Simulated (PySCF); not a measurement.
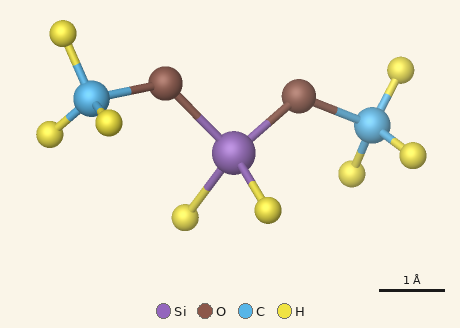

C$_{2}$H$_{8}$O$_{2}$Si, before the relaxation. A ball-and-stick model, seen at a tilt.

The start comes from GFN2-xTB. Its atoms were then displaced at random by about 0.03 Å.

Level of theory: PBE0-D3(BJ)/def2-SVP geometry optimisation, gas phase (PySCF 2.14.0, density-fitted response routines).

```xyz
13

Si   -0.2934   -0.0526   -0.2397
O    -0.2316   -0.0097    1.3462
C    -1.3216    0.0053    2.2401
H    -1.8002    0.8941    2.1129
H    -0.8443    0.0180    3.2377
H    -1.8900   -0.8691    2.1523
O     1.2360   -0.0235   -0.6457
C     1.7716   -0.0208   -1.9504
H     1.3992   -0.9185   -2.4129
H     2.8053   -0.0379   -1.8345
H     1.3699    0.8276   -2.4774
H    -0.9976    1.2460   -0.7154
H    -1.1725   -1.1111   -0.7909
```

Where does the relaxation end?

After 6 geometry steps the energy has fallen by 69.5 kJ/mol. H13 moves most after the best rigid fit: 0.18 Å. By element the largest moves are H 0.18 Å, O 0.11 Å, Si 0.09 Å, C 0.06 Å. Near-neighbour distances that change, for instance: C3–H4 1.017 → 1.106 Å, Si1–O7 1.583 → 1.649 Å, Si1–O2 1.588 → 1.650 Å, C8–H10 1.040 → 1.100 Å. Among the angles between lasting bonds that change: H4–C3–H6 117.6° → 108.0°, O7–Si1–H13 119.4° → 110.9°, H10–C8–H11 116.0° → 107.8°.

Final geometry:

```xyz
13

Si   -0.2799    0.0305   -0.1995
O    -0.2189    0.0328    1.4490
C    -1.3270    0.0081    2.2994
H    -1.9626    0.9053    2.1840
H    -0.9727   -0.0195    3.3411
H    -1.9610   -0.8832    2.1358
O     1.2982   -0.0185   -0.6767
C     1.7500   -0.0462   -1.9980
H     1.3825   -0.9327   -2.5480
H     2.8496   -0.0856   -1.9943
H     1.4466    0.8549   -2.5632
H    -0.9484    1.2708   -0.7085
H    -1.0258   -1.1688   -0.6989
```

The end point in the same view:

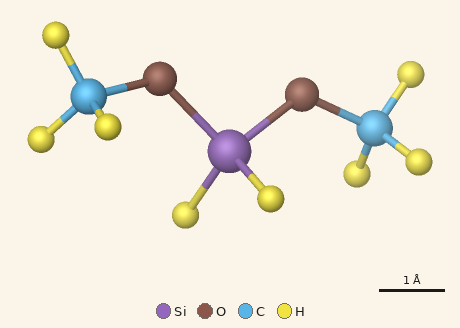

The PBE0-D3(BJ)/def2-SVP geometry optimisation behind this (13 atoms in its input) took 30 s (wall time) on one thread of Arm Neoverse V1, with a peak memory of 0.45 GiB. The host was shared with other jobs.
